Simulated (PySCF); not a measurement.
Single-point calculation of LiBr

LiBr, SMILES [Li][Br], computed with FCI/STO-3G, RHF (PySCF 2.14.0).

The geometry comes from this level: PBE0-D4/def2-TZVP.

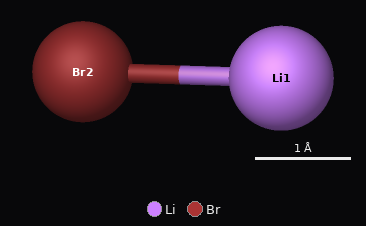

*The structure as given in the input (ball-and-stick view, seen at a tilt; atoms are numbered from 1 in the order of the input). Sticks mark near contacts.*

Bond lengths as drawn: Br–Li 2.17 Å.

## Input file (run.py)
```python
# [Li][Br]
from pyscf import gto, mcscf
from pyscf import fci

mol = gto.Mole()
mol.atom = 'input.xyz'
mol.max_memory = 1860
mol.verbose = 3
mol.charge = 0
mol.basis = 'sto-3g'
mol.build()

mf = mol.RHF()
mf.conv_tol = 1e-10
mf.kernel()
if not mf.converged:
    mf = mf.newton().run(mf.mo_coeff, mf.mo_occ)

cas = mcscf.CASCI(mf, mf.mo_coeff.shape[-1] - 9, (mol.nelec[0] - 9, mol.nelec[1] - 9))  # full CI above the frozen core
cas.fcisolver = fci.direct_spin0.FCI(mol)  # even spin states alone
cas.kernel()
print('<S^2> = %.4f' % cas.fcisolver.spin_square(cas.ci, cas.ncas, cas.nelecas)[0])
e_final = cas.e_tot
print('E = %.10f Eh' % e_final)
```

## File input.xyz
```
2
BrLi
Li    -0.910300     0.277700    -0.476100
Br     0.939700    -0.337900     0.480100
```

Machine: 1 thread of Arm Neoverse V1, 24 GiB of memory available, shared host.

Launch command:
```bash
OMP_NUM_THREADS=1 python run.py
```

## Output
```
converged SCF energy = -2552.08334234575
CASCI E = -2552.10589311678  E(CI) = -169.903191620236  S^2 = 0.0000000
<S^2> = 0.0000
E = -2552.1058931168 Eh
```

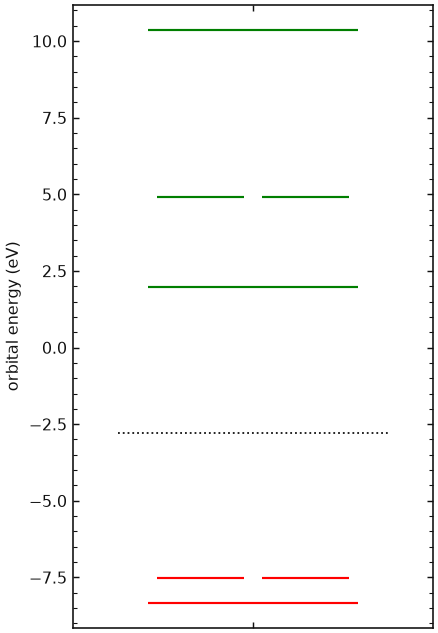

*Orbital energies near the frontier (SCF reference); the dotted line parts filled from empty levels, and levels within 0.02 eV of each other stand side by side.*

Highest filled −7.52 eV, lowest empty 1.96 eV, 9.48 eV apart.

## Results in brief

- outcome: converged
- total energy: −2552.105893 hartree
- SCF energy: −2552.083342 hartree
- correlation energy: −0.022551 hartree
- basis functions: 23
- HOMO of the SCF reference: −7.52 eV
- LUMO of the SCF reference: 1.96 eV
- wall time: 17 s
- peak memory: 0.34 GiB
